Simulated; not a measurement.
# AlFH5Si with multiplicity 2: reaction (atom abstraction by a radical), part 4 of 4

How high is the barrier for the reaction (atom abstraction by a radical)? Relax the two ends, then run a nudged elastic band between them. Meant to form: F2–Si5; to break: Al1–F2. The start is a guess near the saddle point, from which both ends are pulled out.

UKS B3LYP/def2-SVP. Earlier steps stand in the parts before.

**8. The band again, with other settings**

crystal.atoms is end A as relaxed above, and neb.final_atoms is end B, turned to lie on A. With 5 inner images the band has 7 in all. The start path is listed, through a guess of the saddle.

input.yaml

```yaml
crystal:
  periodic: [false, false, false]
  atoms:
    - { symbol: Al, position_ang: [0.080262, 0.135597, -0.300977] }
    - { symbol: F, position_ang: [0.136794, 0.528928, 1.327038] }
    - { symbol: H, position_ang: [1.46411, -0.088046, -1.018638] }
    - { symbol: H, position_ang: [-1.348439, 0.031802, -0.955186] }
    - { symbol: Si, position_ang: [-0.202931, -0.356611, 4.273569] }
    - { symbol: H, position_ang: [-0.49078, -0.997091, 5.594804] }
    - { symbol: H, position_ang: [1.267778, -0.207035, 4.078544] }
    - { symbol: H, position_ang: [-0.906795, 0.952456, 4.163045] }
magnetization:
  spin_polarized: true
  initial_magnetization: 1
basis:
  gaussian: { orbitals: def2-SVP }
hamiltonian:
  xc: b3lyp
neb:
  order_check: false
  images: 5
  f_tol: 0.05
  max_iterations: 60
  spring: 0.5
  final_atoms:
    - { symbol: Al, position_ang: [-0.00407443, 0.51874743, 0.14648784] }
    - { symbol: F, position_ang: [-0.06248873, -0.4350955, 2.01192677] }
    - { symbol: H, position_ang: [1.37775244, -0.11938113, -0.35670153] }
    - { symbol: H, position_ang: [-1.3815441, -0.07896305, -0.41759717] }
    - { symbol: Si, position_ang: [0.00604393, -0.03822791, 3.64546521] }
    - { symbol: H, position_ang: [-0.65581992, -1.16464182, 4.34484616] }
    - { symbol: H, position_ang: [1.44326287, 0.07677992, 3.98852825] }
    - { symbol: H, position_ang: [-0.72313307, 1.24078205, 3.79924348] }
  initial_path:
    images:
      - { positions_ang: [[0.080262, 0.135597, -0.300977], [0.136794, 0.528928, 1.327038], [1.46411, -0.088046, -1.018638], [-1.348439, 0.031802, -0.955186], [-0.202931, -0.356611, 4.273569], [-0.49078, -0.997091, 5.594804], [1.267778, -0.207035, 4.078544], [-0.906795, 0.952456, 4.163045]] }
      - { positions_ang: [[0.0528589, 0.08545662, -0.20063401], [0.09113385, 0.35214584, 1.53136029], [1.4252182, -0.04891647, -0.939591], [-1.34987439, -0.00205554, -0.89624439], [-0.13477765, -0.23386011, 4.12569899], [-0.56006621, -1.05458053, 5.17192559], [1.30456081, -0.13782972, 4.1577619], [-0.82905451, 1.03963991, 4.21192162]] }
      - { positions_ang: [[0.02545579, 0.03531625, -0.10029101], [0.0454737, 0.17536368, 1.73568257], [1.38632639, -0.00978695, -0.86054399], [-1.35130978, -0.03591308, -0.83730278], [-0.06662431, -0.11110922, 3.97782897], [-0.62935241, -1.11207006, 4.74904719], [1.34134362, -0.06862444, 4.23697981], [-0.75131401, 1.12682382, 4.26079825]] }
      - { positions_ang: [[-0.00194731, -0.01482413, 5.198e-05], [-0.00018645, -0.00141848, 1.94000486], [1.34743459, 0.02934258, -0.78149699], [-1.35274517, -0.06977063, -0.77836117], [0.00152904, 0.01164167, 3.82995896], [-0.69863862, -1.16955958, 4.32616878], [1.37812643, 0.00058084, 4.31619771], [-0.67357352, 1.21400773, 4.30967487]] }
      - { positions_ang: [[-0.00265635, 0.16303306, 0.04886393], [-0.02095387, -0.14597748, 1.96397883], [1.35754054, -0.02023199, -0.6398985], [-1.36234481, -0.07283477, -0.6581065], [0.003034, -0.00498152, 3.76846104], [-0.68436572, -1.16792033, 4.33239457], [1.39983858, 0.02598053, 4.20697456], [-0.69009337, 1.2229325, 4.13953107]] }
      - { positions_ang: [[-0.00336539, 0.34089025, 0.09767589], [-0.0417213, -0.29053649, 1.9879528], [1.36764649, -0.06980656, -0.49830002], [-1.37194446, -0.07589891, -0.53785184], [0.00453897, -0.02160472, 3.70696312], [-0.67009282, -1.16628107, 4.33862036], [1.42155073, 0.05138023, 4.0977514], [-0.70661322, 1.23185728, 3.96938728]] }
      - { positions_ang: [[-0.00407443, 0.51874743, 0.14648784], [-0.06248873, -0.4350955, 2.01192677], [1.37775244, -0.11938113, -0.35670153], [-1.3815441, -0.07896305, -0.41759717], [0.00604393, -0.03822791, 3.64546521], [-0.65581992, -1.16464182, 4.34484616], [1.44326287, 0.07677992, 3.98852825], [-0.72313307, 1.24078205, 3.79924348]] }
```

Started as:

```console
dft run input.yaml --threads 2 --pin off --max-ram 3072MiB --backend cpu --events-out ev --progress --plain --runs-dir out
```

The log of the run:

```text
Warning: RAYON_NUM_THREADS=2 ignored (pool sized by the plan → 2); use --threads N
Engine: dft, aarch64-unknown-linux-gnu
Functional definition: B3LYP
  parameter a0 = 0.2
  parameter ax = 0.72
  parameter ac = 0.81
  exchange = (1 - a0 - ax)*slater_x + ax*b88_x + a0*exact_x
  correlation = (1 - ac)*vwn_rpa_c + ac*lyp_c
757 factors; integrals over basis functions are off by at most 3.8e-4 eV
mean field evaluation 1: about -17264.6572 eV, gradient 2.6e1 eV
mean field evaluation 2: about -17259.6535 eV, gradient 4.9e1 eV
mean field evaluation 4: about -17267.0795 eV, gradient 4.8e-1 eV
mean field evaluation 8: about -17267.0860 eV, gradient 5.7e-3 eV
mean field -17267.08597225 eV, -634.5537054291 hartree, gradient 3.0e-5 eV, S^2 0.751494; 0 other end points of the search recorded, 0 dependent functions left out
[... 4 lines left out ...]
mean field -17266.95547473 eV, -634.5489097334 hartree, gradient 2.6e-5 eV, S^2 0.750901; 0 other end points of the search recorded, 0 dependent functions left out
[... 2 lines left out ...]
NEB end point (image 0): max|allowed force component| = 2.508e-2 eV/Å (the criterion of neb.relax_end_points is 1.000e-2)
NEB end point (image 6): max|allowed force component| = 2.779e-2 eV/Å (the criterion of neb.relax_end_points is 1.000e-2)
[... 2 lines left out ...]
mean field -17266.79927305 eV, -634.5431694275 hartree, gradient 2.6e-5 eV, S^2 0.751676; 0 other end points of the search recorded, 0 dependent functions left out
[... 4 lines left out ...]
mean field -17266.22476165 eV, -634.5220565231 hartree, gradient 3.0e-5 eV, S^2 0.752012; 3 other end points of the search recorded, 0 dependent functions left out
[... 4 lines left out ...]
mean field -17265.88788764 eV, -634.5096766316 hartree, gradient 1.3e-6 eV, S^2 0.751649; 3 other end points of the search recorded, 0 dependent functions left out
[... 4 lines left out ...]
mean field -17266.28406136 eV, -634.5242357474 hartree, gradient 2.1e-5 eV, S^2 0.751048; 3 other end points of the search recorded, 0 dependent functions left out
[... 3 lines left out ...]
mean field -17266.74855774 eV, -634.5413056744 hartree, gradient 3.1e-5 eV, S^2 0.750792; 0 other end points of the search recorded, 0 dependent functions left out
[... from here on, the SCF cycles and remarks between the steps are left out, and one step in 2 is shown ...]
NEB iter   1: max|band force component| = 2.772e0 eV/Å  barrier→ = 1.1981 eV  barrier← = 1.0676 eV  Δτ_max = 0.1971 Å  (291 SCF iters)
NEB iter   2: max|band force component| = 1.964e0 eV/Å  barrier→ = 1.1315 eV  barrier← = 1.0010 eV  Δτ_max = 0.1881 Å  (149 SCF iters)
NEB iter   4: max|band force component| = 1.806e0 eV/Å  barrier→ = 1.2244 eV  barrier← = 1.0939 eV  Δτ_max = 0.1012 Å  (157 SCF iters)
NEB iter   6: max|band force component| = 2.193e0 eV/Å  barrier→ = 0.8764 eV  barrier← = 0.7459 eV  Δτ_max = 0.0995 Å  (136 SCF iters)
NEB iter   8: max|band force component| = 2.021e0 eV/Å  barrier→ = 0.6854 eV  barrier← = 0.5549 eV  Δτ_max = 0.1009 Å  (149 SCF iters)
NEB iter  10: max|band force component| = 2.539e0 eV/Å  barrier→ = 0.6454 eV  barrier← = 0.5149 eV  Δτ_max = 0.1006 Å  (140 SCF iters)
NEB iter  12: max|band force component| = 8.799e-1 eV/Å  barrier→ = 0.9192 eV  barrier← = 0.7887 eV  Δτ_max = 0.1002 Å  (153 SCF iters)
NEB iter  14: max|band force component| = 1.016e0 eV/Å  barrier→ = 0.6585 eV  barrier← = 0.5280 eV  CI = image 5  Δτ_max = 0.1010 Å  (140 SCF iters)
NEB iter  16: max|band force component| = 5.452e-1 eV/Å  barrier→ = 0.8227 eV  barrier← = 0.6922 eV  CI = image 5  Δτ_max = 0.2000 Å  (138 SCF iters)
NEB iter  18: max|band force component| = 3.870e-1 eV/Å  barrier→ = 0.8287 eV  barrier← = 0.6982 eV  CI = image 5  Δτ_max = 0.2000 Å  (133 SCF iters)
NEB iter  20: max|band force component| = 3.293e-1 eV/Å  barrier→ = 0.8239 eV  barrier← = 0.6934 eV  CI = image 5  Δτ_max = 0.1007 Å  (138 SCF iters)
NEB iter  22: max|band force component| = 4.858e-1 eV/Å  barrier→ = 0.8179 eV  barrier← = 0.6874 eV  CI = image 5  Δτ_max = 0.0251 Å  (126 SCF iters)
NEB iter  24: max|band force component| = 2.553e-1 eV/Å  barrier→ = 0.8085 eV  barrier← = 0.6780 eV  CI = image 5  Δτ_max = 0.0250 Å  (126 SCF iters)
NEB iter  26: max|band force component| = 1.749e-1 eV/Å  barrier→ = 0.8079 eV  barrier← = 0.6774 eV  CI = image 5  Δτ_max = 0.1003 Å  (126 SCF iters)
NEB iter  28: max|band force component| = 2.138e-1 eV/Å  barrier→ = 0.7945 eV  barrier← = 0.6640 eV  CI = image 5  Δτ_max = 0.1973 Å  (133 SCF iters)
NEB iter  30: max|band force component| = 3.092e-1 eV/Å  barrier→ = 0.7957 eV  barrier← = 0.6652 eV  CI = image 5  Δτ_max = 0.0501 Å  (131 SCF iters)
NEB iter  32: max|band force component| = 1.632e-1 eV/Å  barrier→ = 0.7943 eV  barrier← = 0.6638 eV  CI = image 5  Δτ_max = 0.0502 Å  (127 SCF iters)
NEB iter  34: max|band force component| = 1.582e-1 eV/Å  barrier→ = 0.7935 eV  barrier← = 0.6630 eV  CI = image 5  Δτ_max = 0.0501 Å  (125 SCF iters)
NEB iter  36: max|band force component| = 1.450e-1 eV/Å  barrier→ = 0.7928 eV  barrier← = 0.6623 eV  CI = image 5  Δτ_max = 0.0998 Å  (125 SCF iters)
NEB iter  38: max|band force component| = 4.945e-1 eV/Å  barrier→ = 0.7687 eV  barrier← = 0.6382 eV  CI = image 5  Δτ_max = 0.0502 Å  (126 SCF iters)
NEB iter  40: max|band force component| = 7.939e-1 eV/Å  barrier→ = 0.7325 eV  barrier← = 0.6020 eV  CI = image 5  Δτ_max = 0.2000 Å  (135 SCF iters)
NEB iter  42: max|band force component| = 1.171e0 eV/Å  barrier→ = 0.7869 eV  barrier← = 0.6564 eV  CI = image 5  Δτ_max = 0.2000 Å  (131 SCF iters)
NEB iter  44: max|band force component| = 1.543e0 eV/Å  barrier→ = 0.5326 eV  barrier← = 0.4021 eV  CI = image 5  Δτ_max = 0.2000 Å  (125 SCF iters)
NEB iter  46: max|band force component| = 1.535e0 eV/Å  barrier→ = 0.5238 eV  barrier← = 0.3933 eV  CI = image 5  Δτ_max = 0.2000 Å  (137 SCF iters)
NEB iter  48: max|band force component| = 1.353e0 eV/Å  barrier→ = 0.6323 eV  barrier← = 0.5018 eV  CI = image 5  Δτ_max = 0.2000 Å  (132 SCF iters)
NEB iter  50: max|band force component| = 1.884e0 eV/Å  barrier→ = 1.3742 eV  barrier← = 1.2437 eV  CI = image 5  Δτ_max = 0.2000 Å  (134 SCF iters)
NEB iter  52: max|band force component| = 2.326e0 eV/Å  barrier→ = 1.5519 eV  barrier← = 1.4214 eV  CI = image 5  Δτ_max = 0.1986 Å  (138 SCF iters)
NEB iter  54: max|band force component| = 2.912e0 eV/Å  barrier→ = 1.4283 eV  barrier← = 1.2978 eV  CI = image 5  Δτ_max = 0.1979 Å  (133 SCF iters)
NEB iter  56: max|band force component| = 1.597e0 eV/Å  barrier→ = 0.9485 eV  barrier← = 0.8180 eV  CI = image 5  Δτ_max = 0.1983 Å  (136 SCF iters)
NEB iter  58: max|band force component| = 5.075e-1 eV/Å  barrier→ = 0.6432 eV  barrier← = 0.5127 eV  CI = image 5  Δτ_max = 0.1995 Å  (134 SCF iters)
NEB iter  60: max|band force component| = 5.952e-1 eV/Å  barrier→ = 0.5830 eV  barrier← = 0.4525 eV  CI = image 5  Δτ_max = 0.0998 Å  (141 SCF iters)
[...]
this run last wrote the band of iteration 60 to <dir>
Error: NEB band did not converge after 60 iterations: max|band force component| = 5.95e-1 eV/Å (threshold 5.0e-2); raise `neb.max_iterations` in a new run, which can start from the last band evaluated (`neb.initial_path`, with `crystal.atoms` and `neb.final_atoms` set to its first and last images), add images, or start from endpoints closer to local minima. Where this run's directory can be resumed (`checkpoint.write`), a resume goes on for up to `neb.max_iterations` more; to start a new run from the last band, take its images' positions from the `neb_iteration` event of iteration 60 (`data.images[].positions_ang`), in the event stream of the run that computed that iteration (not this run's, if it was resumed behind it). With `checkpoint.write`, `steps/00-neb/state/checkpoint.json` in the run directory holds the last saved band, under `neb.evaluated.images[].positions_ang` (a band under a hybrid functional on support functions is neither saved nor resumed: `neb.initial_path` says where its path is): check the last entry of `neb.iterations` there, which is earlier than 60 if that iteration was not saved or its write failed. If the band's step has no `state` directory and holds `state.next`, a write was cut short, and the file is under `state.next` instead (behind a loss of power it can be under `state.prev`)
this run wrote the band of iteration 60 to <dir> as well, whether or not its events were kept: a new run's `neb.initial_path` can list its `images[].positions_ang`
a run's events are kept only if it was started with --events-out <file>, and are in that file
```

Wall time 9.4 min (2 threads of Arm Neoverse V1, shared host); peak memory 0.21 GiB.

**9. What the band shows**

The run ended unconverged after 60 band iterations. The table shows its last band, which is no minimum-energy path. The 5 inner images lie between the fixed ends 0 and 6. Energy is taken from image 0, and the path length is the program's own coordinate along the band.

| image | path (Å) | energy (eV) | F2–Si5 (Å) | Al1–F2 (Å) | band force (eV/Å) |
| --- | --- | --- | --- | --- | --- |
| 0 | 0.000 | 0.0000 | 3.10 | 1.68 | - |
| 1 | 3.989 | -0.2032 | 3.69 | 1.68 | 0.066 |
| 2 | 7.951 | -0.1491 | 3.65 | 1.68 | 0.595 |
| 3 | 11.987 | 0.0973 | 1.69 | 2.11 | 0.081 |
| 4 | 16.013 | 0.1277 | 1.68 | 2.12 | 0.051 |
| 5* | 20.084 | 0.5830 | 1.62 | 3.93 | 0.276 |
| 6 | 22.612 | 0.1305 | 1.68 | 2.10 | - |

The star marks the climbing image.

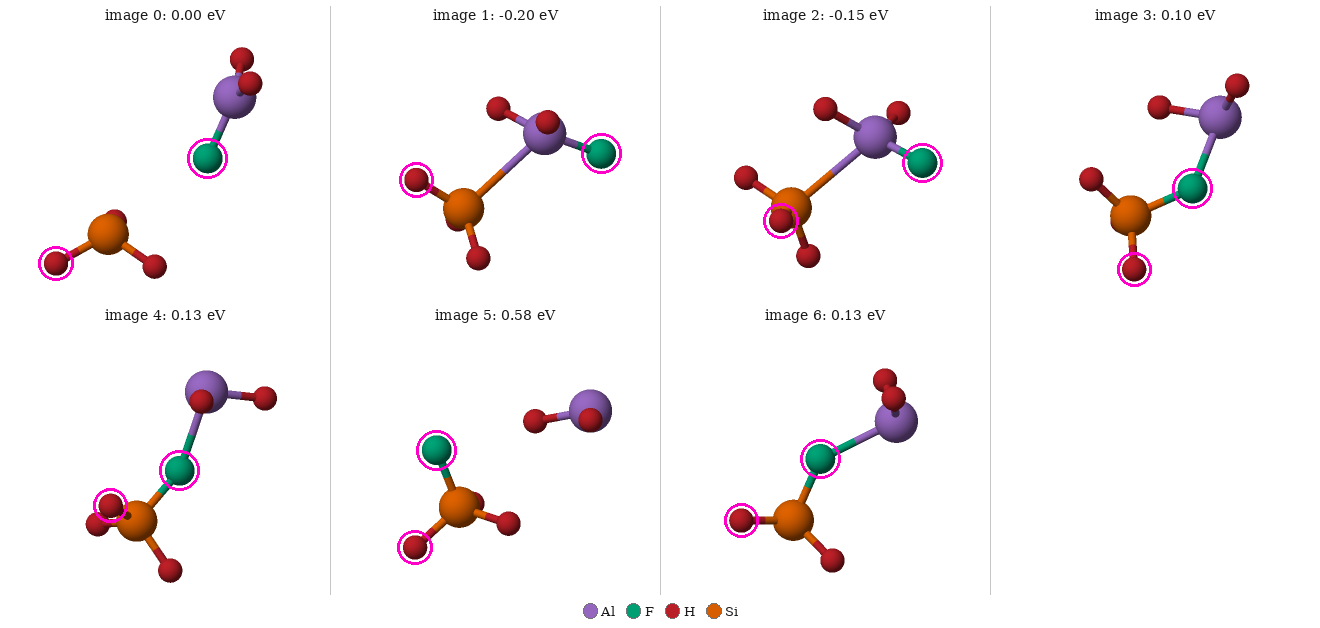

Snapshots along the band, viewed from a free direction. Ringed: H6, F2. Sticks join atoms closer than a bonding distance in each image.

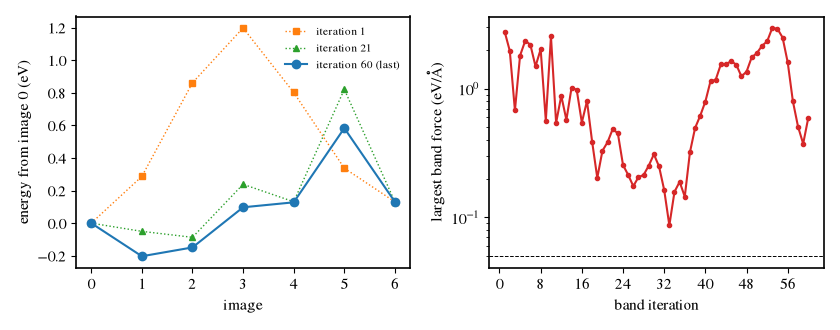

Left: energy of each image for early iterations and the last one (lines only join the points; early values far above the last band run off the scale). Right: the largest band force by iteration, with the threshold dashed.

**10. What came out**

This closing draws on all 4 parts.

| quantity | value |
| --- | --- |
| end A | 12 moves, 0.102 eV lower |
| end B | 12 moves, 0.209 eV lower |
| first band: band | not converged after 45 iterations |
| first band: highest image of the last band | 0.56 eV above image 0 (no barrier of the system) |
| second band | not converged, 60 iterations, 5 inner images |
| time, first and second band | 7.2 min and 9.4 min |

**Reading.** In the first band: without a converged band there is no barrier to report. Its forces met the threshold (0.036 against 0.05 eV/Å), but the program did not accept the top as a saddle; its last message says why. By distance, end B alone has F2–Si5.
